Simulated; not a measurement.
**Run report: TiSiH₄Cl₂O₂, molecular dynamics (part 1 of 2)**

System: TiSiH₄Cl₂O₂.
Method: RKS PBE/def2-SVP.

One setting was made poor on purpose. It belongs to a series of runs on one base structure; here: dynamics from the start. Figures and captions count atoms from 1; the log counts them from 0 in places.

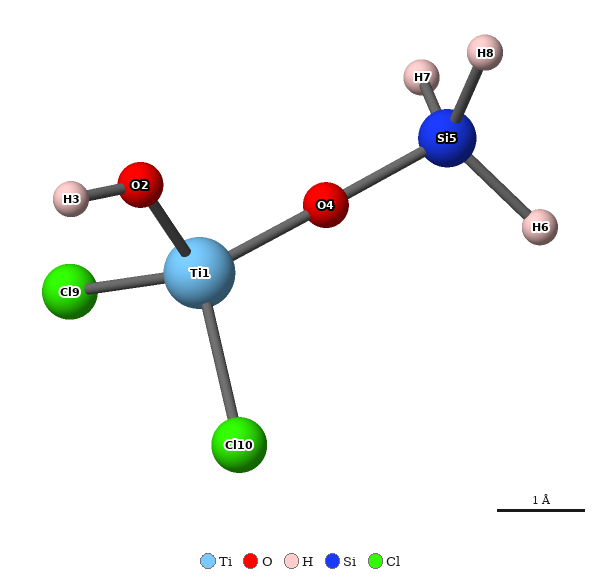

Fig. 1: The starting structure (ball-and-stick view, seen at a tilt; atoms are numbered from 1 in the order of the input). Sticks mark near contacts.

**Input**
```yaml
crystal:
  periodic: [false, false, false]
  atoms:
    - { symbol: Ti, position_ang: [-0.211649, -0.209788, 0.023685] }
    - { symbol: O, position_ang: [-0.139942, -0.05166, 1.793273] }
    - { symbol: H, position_ang: [-0.842082, 0.264755, 2.39185] }
    - { symbol: O, position_ang: [1.345337, -0.83375, -0.533311] }
    - { symbol: Si, position_ang: [2.841486, -1.450368, -1.022468] }
    - { symbol: H, position_ang: [2.614479, -2.493021, -2.078681] }
    - { symbol: H, position_ang: [3.66785, -0.32556, -1.575121] }
    - { symbol: H, position_ang: [3.529099, -2.062411, 0.163817] }
    - { symbol: Cl, position_ang: [-0.628372, 1.77543, -0.854548] }
    - { symbol: Cl, position_ang: [-1.851104, -1.597328, -0.500295] }
basis:
  gaussian: { orbitals: def2-SVP }
hamiltonian:
  xc: pbe
md:
  timestep: 2.0
  n_steps: 40
  ensemble: nvt_nose_hoover
  temperature: 3000.0
  initial_velocities: maxwell_boltzmann
  seed: 728860
  nose_hoover: { tau: 100.0, chain_length: 3 }
```

Command:
```bash
dft run input.yaml --threads 4 --pin off --max-ram 5120MiB --backend cpu --events-out ev --progress --plain --runs-dir out
```

**What the program printed**
```
Engine: dft, aarch64-unknown-linux-gnu
Functional definition: PBE
  parameter kappa = 0.804
  parameter beta = 0.06672455060314922
  exchange = pbe_x(kappa = kappa, mu = beta*pi^2/3)
  correlation = pbe_c(beta = beta)
1484 factors; their error is unknown
mean field evaluation 1: about -60152.0488 eV, gradient 8.2e1 eV
mean field evaluation 2: about -59751.7550 eV, gradient 4.3e2 eV
mean field evaluation 4: about -60135.3282 eV, gradient 1.3e2 eV
mean field evaluation 8: about -60164.4342 eV, gradient 1.9e-2 eV
mean field -60164.35870955 eV, -2210.9994017090 hartree, gradient 2.6e-5 eV, S^2 0.000000; 0 other end points of the search recorded, 0 dependent functions left out
the calculation of the forces begins
reference -60164.35880870 eV, -2210.9994053527 hartree; 45, 45 occupied and 88, 88 virtual orbitals, 1484 factors
md step     0: t =     0.00 fs  T =  3000.0 K  F+E_penalty+E_count = -60164.35870955 eV  E_kin = 3.102240 eV  conserved = -60161.25646958 eV  (51 SCF iters)
these checks for a lower state are left out or cut short: starts, cluster_reference, orbital_swaps, neighbouring_geometries, increment
1484 factors; their error is unknown
mean field evaluation 16: about -60164.0822 eV, gradient 6.1e-3 eV
mean field -60164.00950233 eV, -2210.9865685803 hartree, gradient 2.0e-5 eV, S^2 0.000000; 0 other end points of the search recorded, 0 dependent functions left out
[... from here on the field's lines of each further geometry are left out, up to the last ...]
md step     1: t =     2.00 fs  T =  2689.0 K  F+E_penalty+E_count = -60164.00950233 eV  E_kin = 2.780629 eV  conserved = -60161.22890204 eV  (38 SCF iters)
md step     2: t =     4.00 fs  T =  2363.0 K  F+E_penalty+E_count = -60163.64694330 eV  E_kin = 2.443568 eV  conserved = -60161.20364421 eV  (40 SCF iters)
md step     3: t =     6.00 fs  T =  2394.2 K  F+E_penalty+E_count = -60163.71276225 eV  E_kin = 2.475811 eV  conserved = -60161.23784011 eV  (38 SCF iters)
md step     4: t =     8.00 fs  T =  2301.2 K  F+E_penalty+E_count = -60163.64327084 eV  E_kin = 2.379610 eV  conserved = -60161.26556287 eV  (39 SCF iters)
md step     5: t =    10.00 fs  T =  1908.5 K  F+E_penalty+E_count = -60163.15478746 eV  E_kin = 1.973587 eV  conserved = -60161.18442891 eV  (39 SCF iters)
md step     6: t =    12.00 fs  T =  1651.4 K  F+E_penalty+E_count = -60162.89917352 eV  E_kin = 1.707720 eV  conserved = -60161.19633330 eV  (40 SCF iters)
md step     7: t =    14.00 fs  T =  1571.6 K  F+E_penalty+E_count = -60162.80384697 eV  E_kin = 1.625146 eV  conserved = -60161.18567660 eV  (34 SCF iters)
md step     8: t =    16.00 fs  T =  1813.7 K  F+E_penalty+E_count = -60163.06818959 eV  E_kin = 1.875552 eV  conserved = -60161.20248305 eV  (39 SCF iters)
md step     9: t =    18.00 fs  T =  2102.7 K  F+E_penalty+E_count = -60163.38131613 eV  E_kin = 2.174381 eV  conserved = -60161.22074880 eV  (38 SCF iters)
md step    10: t =    20.00 fs  T =  2279.0 K  F+E_penalty+E_count = -60163.55469989 eV  E_kin = 2.356630 eV  conserved = -60161.21688426 eV  (38 SCF iters)
md step    11: t =    22.00 fs  T =  2189.7 K  F+E_penalty+E_count = -60163.45366711 eV  E_kin = 2.264297 eV  conserved = -60161.21376204 eV  (39 SCF iters)
md step    12: t =    24.00 fs  T =  2001.3 K  F+E_penalty+E_count = -60163.21802898 eV  E_kin = 2.069456 eV  conserved = -60161.17869169 eV  (38 SCF iters)
md step    13: t =    26.00 fs  T =  2160.3 K  F+E_penalty+E_count = -60163.41021289 eV  E_kin = 2.233966 eV  conserved = -60161.21263906 eV  (39 SCF iters)
md step    14: t =    28.00 fs  T =  2268.5 K  F+E_penalty+E_count = -60163.48378226 eV  E_kin = 2.345804 eV  conserved = -60161.18159769 eV  (38 SCF iters)
md step    15: t =    30.00 fs  T =  2176.4 K  F+E_penalty+E_count = -60163.45493360 eV  E_kin = 2.250532 eV  conserved = -60161.25577315 eV  (37 SCF iters)
md step    16: t =    32.00 fs  T =  1889.4 K  F+E_penalty+E_count = -60163.10379070 eV  E_kin = 1.953806 eV  conserved = -60161.20895689 eV  (38 SCF iters)
md step    17: t =    34.00 fs  T =  1774.6 K  F+E_penalty+E_count = -60162.97727962 eV  E_kin = 1.835039 eV  conserved = -60161.20866229 eV  (38 SCF iters)
md step    18: t =    36.00 fs  T =  1855.9 K  F+E_penalty+E_count = -60163.09865585 eV  E_kin = 1.919143 eV  conserved = -60161.25397419 eV  (38 SCF iters)
md step    19: t =    38.00 fs  T =  1704.0 K  F+E_penalty+E_count = -60162.87164655 eV  E_kin = 1.762118 eV  conserved = -60161.19249573 eV  (38 SCF iters)
md step    20: t =    40.00 fs  T =  1388.9 K  F+E_penalty+E_count = -60162.57246041 eV  E_kin = 1.436233 eV  conserved = -60161.22719157 eV  (38 SCF iters)
md step    21: t =    42.00 fs  T =  1029.3 K  F+E_penalty+E_count = -60162.16101160 eV  E_kin = 1.064390 eV  conserved = -60161.19441547 eV  (40 SCF iters)
md step    22: t =    44.00 fs  T =   954.9 K  F+E_penalty+E_count = -60162.07745865 eV  E_kin = 0.987427 eV  conserved = -60161.19401811 eV  (34 SCF iters)
md step    23: t =    46.00 fs  T =  1163.6 K  F+E_penalty+E_count = -60162.31636535 eV  E_kin = 1.203221 eV  conserved = -60161.22440535 eV  (34 SCF iters)
md step    24: t =    48.00 fs  T =  1412.8 K  F+E_penalty+E_count = -60162.49695565 eV  E_kin = 1.460897 eV  conserved = -60161.15689037 eV  (34 SCF iters)
md step    25: t =    50.00 fs  T =  1733.2 K  F+E_penalty+E_count = -60162.92517123 eV  E_kin = 1.792245 eV  conserved = -60161.26622754 eV  (39 SCF iters)
md step    26: t =    52.00 fs  T =  1749.9 K  F+E_penalty+E_count = -60162.87459182 eV  E_kin = 1.809578 eV  conserved = -60161.21285232 eV  (23 SCF iters)
md step    27: t =    54.00 fs  T =  1921.4 K  F+E_penalty+E_count = -60163.02864626 eV  E_kin = 1.986908 eV  conserved = -60161.20566430 eV  (39 SCF iters)
md step    28: t =    56.00 fs  T =  2337.0 K  F+E_penalty+E_count = -60163.49326645 eV  E_kin = 2.416637 eV  conserved = -60161.26000008 eV  (38 SCF iters)
md step    29: t =    58.00 fs  T =  2594.3 K  F+E_penalty+E_count = -60163.62744346 eV  E_kin = 2.682748 eV  conserved = -60161.15123585 eV  (38 SCF iters)
md step    30: t =    60.00 fs  T =  2565.6 K  F+E_penalty+E_count = -60163.63989574 eV  E_kin = 2.653032 eV  conserved = -60161.21817007 eV  (38 SCF iters)
md step    31: t =    62.00 fs  T =  2336.1 K  F+E_penalty+E_count = -60163.32180184 eV  E_kin = 2.415759 eV  conserved = -60161.16138710 eV  (39 SCF iters)
md step    32: t =    64.00 fs  T =  2549.3 K  F+E_penalty+E_count = -60163.53830000 eV  E_kin = 2.636165 eV  conserved = -60161.18206515 eV  (38 SCF iters)
md step    33: t =    66.00 fs  T =  2865.5 K  F+E_penalty+E_count = -60163.89399267 eV  E_kin = 2.963156 eV  conserved = -60161.23857623 eV  (38 SCF iters)
md step    34: t =    68.00 fs  T =  2839.3 K  F+E_penalty+E_count = -60163.77223567 eV  E_kin = 2.936098 eV  conserved = -60161.17356311 eV  (39 SCF iters)
md step    35: t =    70.00 fs  T =  2546.1 K  F+E_penalty+E_count = -60163.43037495 eV  E_kin = 2.632827 eV  conserved = -60161.16337292 eV  (38 SCF iters)
md step    36: t =    72.00 fs  T =  2234.2 K  F+E_penalty+E_count = -60163.04424351 eV  E_kin = 2.310348 eV  conserved = -60161.12543544 eV  (39 SCF iters)
md step    37: t =    74.00 fs  T =  2441.0 K  F+E_penalty+E_count = -60163.25308037 eV  E_kin = 2.524204 eV  conserved = -60161.14623176 eV  (33 SCF iters)
md step    38: t =    76.00 fs  T =  2796.3 K  F+E_penalty+E_count = -60163.64910422 eV  E_kin = 2.891564 eV  conserved = -60161.20443480 eV  (38 SCF iters)
md step    39: t =    78.00 fs  T =  3034.4 K  F+E_penalty+E_count = -60163.74109785 eV  E_kin = 3.137767 eV  conserved = -60161.08353808 eV  (24 SCF iters)
the calculation of the forces begins
reference -60163.80703975 eV, -2210.9791282179 hartree; 45, 45 occupied and 88, 88 virtual orbitals, 1484 factors
1484 factors; their error is unknown
mean field -60163.80694129 eV, -2210.9791245994 hartree, gradient 2.0e-5 eV, S^2 0.000000; 1 other end points of the search recorded, 0 dependent functions left out
the calculation of the forces begins
reference -60163.80703975 eV, -2210.9791282179 hartree; 45, 45 occupied and 88, 88 virtual orbitals, 1484 factors
md step    40: t =    80.00 fs  T =  3096.9 K  F+E_penalty+E_count = -60163.80694129 eV  E_kin = 3.202494 eV  conserved = -60161.11993701 eV  (24 SCF iters)
```

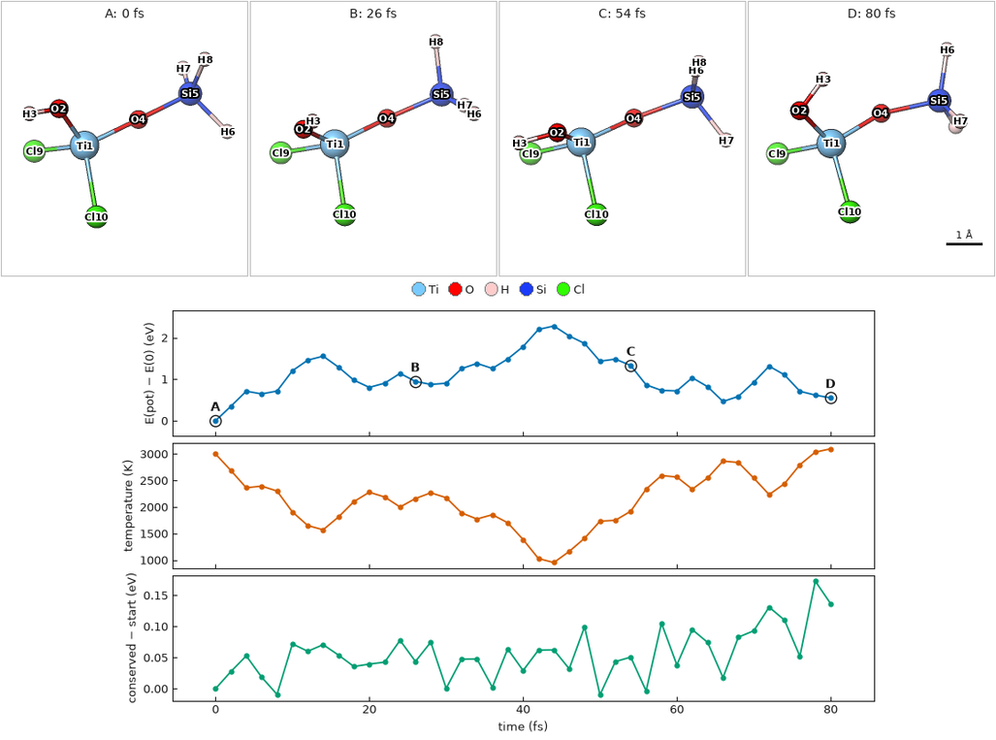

Fig. 2: Frames of the molecular dynamics (ball-and-stick, seen at a tilt) above the curves, on which the letters mark them. The trajectory kept here has 41 frames over 80 fs. The temperature starts at 3000 K, ranges from 955 to 3097 K and averages 2171 K over the second half. The potential energy ends 0.552 eV above its first value. The conserved quantity stays within 0.18 eV. After an unweighted best fit of the last frame on the first, the root-mean-square displacement is 1.64 Å, and H7 has moved furthest (3.06 Å).

```
Total energy: -60163.80703975 eV, -2210.9791282179 hartree
Atom 0 at    -0.180914    -0.191707     0.042568 Å, force    -0.547324     1.808080     0.369881 eV/Å
Atom 1 at    -0.349999    -0.061781     1.847039 Å, force     3.963404    -1.205368     0.263523 eV/Å
Atom 2 at     0.685904    -0.322558     2.112429 Å, force    -3.452452     0.916324    -0.406614 eV/Å
Atom 3 at     1.442104    -0.631793    -0.466980 Å, force     0.324287     0.150378     0.363377 eV/Å
Atom 4 at     2.661383    -1.661613    -1.012444 Å, force    -0.765494     0.014948    -1.002665 eV/Å
Atom 5 at     3.925566    -1.369170    -0.338025 Å, force     0.606623     0.153821     0.316807 eV/Å
Atom 6 at     2.140766    -3.010574    -0.673257 Å, force     0.173736    -0.422567    -0.028056 eV/Å
Atom 7 at     2.741876    -1.437634    -2.519194 Å, force     0.170831    -0.179582     0.397255 eV/Å
Atom 8 at    -0.713211     1.854470    -0.722402 Å, force     0.176965    -0.441886     0.081141 eV/Å
Atom 9 at    -1.628873    -1.576677    -0.710984 Å, force    -0.650576    -0.794147    -0.354649 eV/Å
Dipole moment:     0.790419    -0.444748     0.130507 e Å
```

**Trajectory as extended XYZ (Å, eV, eV/Å), 20 of the 41 frames kept, from step=0 to step=40**
```
10
Properties=species:S:1:pos:R:3:forces:R:3 step=0 time_fs=0.0 energy=-60164.35871 temperature=3000.0
Ti   -0.2116   -0.2098    0.0237    0.0003  -0.0080  -0.0028
O    -0.1399   -0.0517    1.7933   -0.0003   0.0010  -0.0020
H    -0.8421    0.2648    2.3918   -0.0004   0.0008   0.0051
O     1.3453   -0.8338   -0.5333   -0.0027   0.0026  -0.0014
Si    2.8415   -1.4504   -1.0225   -0.0063  -0.0064   0.0028
H     2.6145   -2.4930   -2.0787   -0.0004   0.0007  -0.0026
H     3.6678   -0.3256   -1.5751    0.0030   0.0031  -0.0011
H     3.5291   -2.0624    0.1638    0.0022   0.0023   0.0023
Cl   -0.6284    1.7754   -0.8545    0.0005   0.0005  -0.0003
Cl   -1.8511   -1.5973   -0.5003    0.0042   0.0034  -0.0001
10
Properties=species:S:1:pos:R:3:forces:R:3 step=2 time_fs=4.0 energy=-60163.64694 temperature=2363.0
Ti   -0.1932   -0.2255    0.0099   -0.3110   1.0318   1.3556
O    -0.1870   -0.0632    1.8605   -4.5362  -0.2778  -0.3815
H    -1.3276   -0.0801    2.1130    4.6001   0.1153  -0.8987
O     1.3516   -0.7966   -0.5656    0.5232  -0.1534  -0.1165
Si    2.8455   -1.4668   -1.0324   -0.2450  -0.0262   1.0156
H     2.5406   -2.6314   -1.8755   -0.0200  -0.4781  -0.3352
H     3.6131   -0.4608   -1.7897    0.2696   0.3201  -0.1772
H     3.5454   -1.8912    0.2582   -0.0763   0.1278  -0.4476
Cl   -0.6373    1.7928   -0.8598    0.0792  -0.3584   0.1285
Cl   -1.8348   -1.5793   -0.4787   -0.2837  -0.3012  -0.1432
10
Properties=species:S:1:pos:R:3:forces:R:3 step=4 time_fs=8.0 energy=-60163.64327 temperature=2301.2
Ti   -0.1756   -0.2379    0.0002    0.0200   2.1244   1.8325
O    -0.2734   -0.0774    1.9232    0.0837  -0.4604  -2.9490
H    -1.1844   -0.4103    1.7187   -0.4514   0.0204   1.2403
O     1.3627   -0.7610   -0.5991    0.7752  -0.2973  -0.2929
Si    2.8482   -1.4836   -1.0377   -0.2434  -0.3026  -0.2057
H     2.4686   -2.8232   -1.7123    0.3354   0.6031   0.2817
H     3.5899   -0.5596   -2.0204   -0.2554  -0.3937   0.4865
H     3.5527   -1.7031    0.2894    0.0935   0.0233  -0.4222
Cl   -0.6460    1.8087   -0.8646    0.1800  -0.7405   0.2664
Cl   -1.8197   -1.5625   -0.4577   -0.5374  -0.5767  -0.2375
10
Properties=species:S:1:pos:R:3:forces:R:3 step=6 time_fs=12.0 energy=-60162.89917 temperature=1651.4
Ti   -0.1579   -0.2434   -0.0037    0.2155   3.3527   1.7282
O    -0.3635   -0.0948    1.9601   -0.5671  -1.7272  -4.4409
H    -1.0356   -0.7600    1.4816    0.1000   0.7298   2.9112
O     1.3811   -0.7282   -0.6353    0.6912  -0.4089  -0.3287
Si    2.8494   -1.5020   -1.0437   -0.4610  -0.3451  -0.5833
H     2.4447   -2.9335   -1.5139    0.4047   0.7924   0.2351
H     3.5338   -0.7103   -2.1830   -0.2615  -0.4042   0.6238
H     3.5758   -1.5113    0.2598    0.3735  -0.1022  -0.0806
Cl   -0.6538    1.8213   -0.8682    0.2627  -0.9956   0.3624
Cl   -1.8069   -1.5482   -0.4377   -0.7579  -0.8917  -0.4272
```

Time and hardware: the PBE/def2-SVP dynamics run behind this (10 atoms in its input) took 72 s (wall time) on 4 threads of Arm Neoverse V2, with a peak memory of 0.22 GiB. The host was shared with other jobs. The program was a development build.
